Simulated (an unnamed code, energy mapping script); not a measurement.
# GdP in the rock-salt structure: exchange couplings from total energies, part 3 of 3

How strongly do the moments of GdP in the rock-salt structure couple under r²SCAN+U (3.9 eV)? The plan is to run several orders and fit a Heisenberg model.

r²SCAN with U = 3.9 eV on Gd f, ortho-atomic projectors; plane waves, U on orthogonalised atomic orbitals unless named otherwise, collinear spin, no spin–orbit coupling.

So far. Step 9 (Order 6: uncompensated ++−, cell C of 6 atoms): The run ends ferrimagnetic, 2.72 meV a magnetic atom below the parallel order of its cell (energies taken at zero occupation width, not the printed F). Step 10 (Order 7: parallel, cell D of 6 atoms): The run ends ferromagnetic. For each magnetic atom its energy differs from the parallel run of the first cell by 0.15 meV, an error that one common reference would have brought in.

**11. Order 8: uncompensated ++−, cell D of 6 atoms**

This order reverses 5.33 of the 12 neighbours at 4.06 Å, 1.33 of the 6 neighbours at 5.74 Å and 16 of the 24 neighbours at 7.03 Å, counted for an average magnetic atom.

input.yaml reads:

```yaml
crystal:
  lattice:
    - [0.0, 2.871318687, 2.871318687]
    - [0.0, 2.871318687, -2.871318687]
    - [-8.613956061, -2.871318687, 0.0]
  atoms:
    - { symbol: Gd, position: [0.0, 0.0, 0.0], spin: 7.0 }
    - { symbol: Gd, position: [0.333333333, 0.333333333, 0.666666667], spin: 7.0 }
    - { symbol: Gd, position: [0.666666667, 0.666666667, 0.333333333], spin: -7.0 }
    - { symbol: P, position: [0.833333333, 0.833333333, 0.666666667] }
    - { symbol: P, position: [0.166666667, 0.166666667, 0.333333333] }
    - { symbol: P, position: [0.5, 0.5, 0.0] }
magnetization:
  spin_polarized: true
kpoints:
  mp_grid: { grid: [10, 10, 10] }
hamiltonian:
  xc: r2scan
  hubbard:
    sites:
      - { species: Gd, l: f, u_eff: 3.9 }
      - { site: 0, l: f, u_eff: 3.9, starting_ns: [{ spin: up, occupation_matrix: gd1_major }, { spin: down, occupation_matrix: gd1_minor }] }
      - { site: 1, l: f, u_eff: 3.9, starting_ns: [{ spin: up, occupation_matrix: gd1_major }, { spin: down, occupation_matrix: gd1_minor }] }
      - { site: 2, l: f, u_eff: 3.9, starting_ns: [{ spin: up, occupation_matrix: gd1_minor }, { spin: down, occupation_matrix: gd1_major }] }
    projectors: ortho-atomic
    occupation_matrices:
      gd1_major:
        matrix:
          - [0.998, 0.0, 0.0, 0.0, 0.0, 0.0, 0.0]
          - [0.0, 0.998, 0.0, 0.0, 0.0, 0.0, 0.0]
          - [0.0, 0.0, 0.998, 0.0, 0.0, 0.0, 0.0]
          - [0.0, 0.0, 0.0, 0.999, 0.0, 0.0, 0.0]
          - [0.0, 0.0, 0.0, 0.0, 0.999, 0.0, 0.0]
          - [0.0, 0.0, 0.0, 0.0, 0.0, 0.998, 0.0]
          - [0.0, 0.0, 0.0, 0.0, 0.0, 0.0, 0.998]
      gd1_minor:
        matrix:
          - [0.009, 0.0, 0.0, 0.0, 0.0, 0.0, 0.0]
          - [0.0, 0.005, 0.0, 0.0, 0.0, -0.003, 0.0]
          - [0.0, 0.0, 0.005, 0.0, 0.0, 0.0, 0.003]
          - [0.0, 0.0, 0.0, 0.003, 0.0, 0.0, 0.0]
          - [0.0, 0.0, 0.0, 0.0, 0.001, 0.0, 0.0]
          - [0.0, -0.003, 0.0, 0.0, 0.0, 0.007, 0.0]
          - [0.0, 0.0, 0.003, 0.0, 0.0, 0.0, 0.007]
scf:
  occupations: { method: fermi_dirac, width: 0.12 }
output:
  eigenvalues: true
```

Started as:

```
> dft run input.yaml --threads 4 --pin off --max-ram 8192MiB --backend cpu --events-out ev --progress --plain --runs-dir out
```

Numbers of over 12 decimals in the logs are rounded to 6 here.

Log:

```text
[...]
Crystal: 6 atoms, lattice volume = 142.035 Å³
Basis set: ecut = 500 eV, 3679 PW (Γ), exchange–correlation on 120×120×288 points (64 copies of the dense FFT grid, shifted against one another)
Bands: 54, of which v1, the nominal top of the filled ones, is band 35 counted from 1 (34 counted from 0)
Symmetry: 8 space group operations
k-points: 171 of 1000
[...]
k-point 1 ↑: bands = [... 31 lower, 10.3139, 10.3139, 10.4167, 10.4167, 10.7507, 11.1284, 11.1889, 11.2997, ... 15 higher]
  k-point 2 ↑: bands = [... 31 lower, 10.3336, 10.3336, 10.4357, 10.4357, 10.6253, 10.6773, 11.1487, 11.1487, ... 15 higher]
  k-point 170 ↓: bands = [... 31 lower, 10.7736, 12.5604, 13.0326, 14.6581, 14.6670, 14.9418, 14.9862, 14.9866, ... 15 higher]
Occupation matrices written to <dir>
[key lines of the parts left out:]
SCF converged after 17 iterations
Magnetization: 7.0034 μB (38.0017 up, 30.9983 down)
Free energy (F): -30326.592811 eV
Fermi energy:    11.001163 eV
```

Wall time 2.8 min (4 threads of Arm Neoverse V1, shared host); peak memory 3 GiB; 11 min of CPU time.

The run ends ferrimagnetic, 1.30 meV a magnetic atom below the parallel order of its cell (energies taken at zero occupation width, not the printed F).

**12. Mapping onto a Heisenberg model**

Each energy difference is a sum of couplings weighted by the pairs that the order reverses. A few near shells are fitted to the differences by least squares. Energies are those extrapolated to zero occupation width, not the free energies F.

The orders side by side; each is measured from the parallel order in the same cell and on the same mesh:

| order | atoms | energy (meV a magnetic atom) | moments (μB) | moments kept as typed | opposed neighbours at 4.06, 5.74, 7.03 Å |
| --- | --- | --- | --- | --- | --- |
| parallel in cell A | 4 | 0.00 | 7.03 | yes | 0, 0, 0 |
| compensated +− in cell A | 4 | -7.62 | 7.06 | yes | 6, 6, 12 |
| parallel in cell B | 4 | 0.00 | 7.03 | yes | 0, 0, 0 |
| compensated +− in cell B | 4 | 0.32 | 7.04 | yes | 8, 0, 16 |
| parallel in cell C | 6 | 0.00 | 7.03 | yes | 0, 0, 0 |
| uncompensated ++− in cell C | 6 | -2.72 | 7.04 to 7.05 | yes | 6.67, 2.67, 8 |
| parallel in cell D | 6 | 0.00 | 7.03 | yes | 0, 0, 0 |
| uncompensated ++− in cell D | 6 | -1.30 | 7.04 to 7.04 | yes | 5.33, 1.33, 16 |

The Heisenberg fit (each pair counts twice, positive J is ferromagnetic):

| pair | distance (Å) | neighbours | J (meV) |
| --- | --- | --- | --- |
| Gd–Gd | 4.06 | 12 | 0.0560 |
| Gd–Gd | 5.74 | 6 | -0.656 |
| Gd–Gd | 7.03 | 24 | -0.0113 |

Adding the shell at 8.12 Å gives 0.038, -0.65, -0.0090 and 0.031 meV and a mean-field temperature of 33.2 K, an exact solve that tests nothing.

In mean field these couplings order at 30.5 K, at q = (0.50, 0.50, 0.50) in fractions of the conventional cell's reciprocal vectors, and give a Curie–Weiss temperature of -27.4 K.

**13. Monte Carlo**

Mean field ignores fluctuations and overstates the ordering temperature, so the model is also sampled. The heat capacity peaks where order sets in.

Classical unit spins with these couplings on 8×8×4 copies of a cell that holds the lowest order (512 spins), heat-bath sweeps, cooled from random directions, 1009 sweeps to settle and 3027 measured at each temperature, averaged over 4 runs.

| T (K) | order along the lowest pattern | net moment | heat capacity (k_B a spin) |
| --- | --- | --- | --- |
| 3.66 | 0.45 | 0.01 | 1.05 |
| 6.25 | 0.39 | 0.01 | 1.07 |
| 10.1 | 0.38 | 0.01 | 1.16 |
| 12.7 | 0.38 | 0.02 | 1.27 |
| 15.3 | 0.32 | 0.02 | 1.39 |
| 19.2 | 0.28 | 0.02 | 1.68 |
| 21.8 | 0.22 | 0.02 | 1.85 |
| 24.4 | 0.17 | 0.03 | 1.27 |
| 27.0 | 0.12 | 0.03 | 0.72 |
| 30.9 | 0.09 | 0.03 | 0.39 |
| 33.5 | 0.08 | 0.03 | 0.30 |

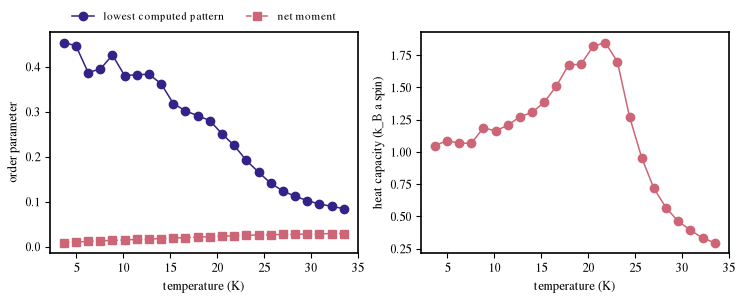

Order parameter and heat capacity against temperature.

The smoothed heat capacity peaks at 21.3 K. The order column follows one pattern alone; equivalent domains or another pattern share the rest.

**14. What came out**

```json
{"lowest order tried": "compensated +− in cell A", "largest fitted value, Gd–Gd at 5.74 Å": "-0.656 meV", "ordering temperature, mean field": "30.5 K", "heat-capacity peak, Monte Carlo": "21.3 K"}
```

In words: Of the orders tried, GdP in the rock-salt structure prefers the order “compensated +− in cell A” under r²SCAN+U (3.9 eV), with 6 of 12 neighbours at 4.06 Å, 6 of 6 neighbours at 5.74 Å and 12 of 24 neighbours at 7.03 Å opposed, and the heat capacity of the fitted model peaks near 21 K (Monte Carlo, classical spins). The largest fitted coupling is the Gd–Gd pair at 5.74 Å, antiferromagnetic at -0.66 meV. The orders also reverse pairs at 8.12 Å, which are not fitted, so the fitted values hold their part too. With 4 differences for 3 couplings the fit misses by 0.21 meV at most, a small part of the spread. In the fitted orders moments change by up to 0.32 % against the parallel run of the same cell, so their size stays put. Every order is gapless on its mesh at this level. In a metal exchange reaches farther, and a short model of fixed moments is less apt. Monte Carlo puts the peak at 0.70 of the mean-field temperature, since mean field leaves out fluctuations. In tests on simple cubic and body-centred models such peaks lay 5 to 6 % under the bulk value. On cooling, the order along the one computed pattern stays at or under 0.45: the model settles in an equivalent domain, a degenerate mixture or another order. The parallel order holds 7 μB a magnetic atom, spin 3.5; the common factor (S+1)/S would raise the classical 21.3 K to 27.4 K, a correction that often overshoots. The cell was built from a prototype and relaxed; a distortion that needs a larger cell, or another structure that the compound may prefer, is not captured.

[Logs and program files are shortened in this print: banners, set-up blocks, solver, clock and traceback lines can be left out without a mark of their own.]

[Logs are printed without paths, hosts, clocks, repeated set-up lines and the standing remarks that a program may print on its own settings, such as how far it seeks lower states.]

[Hosts, paths, dates, database ids (printed as entryN), source tags and the programs' standing remarks are cut or masked in the printed files.]

[Where a cell is said to come from a database of computed structures, the database is the Materials Project.]
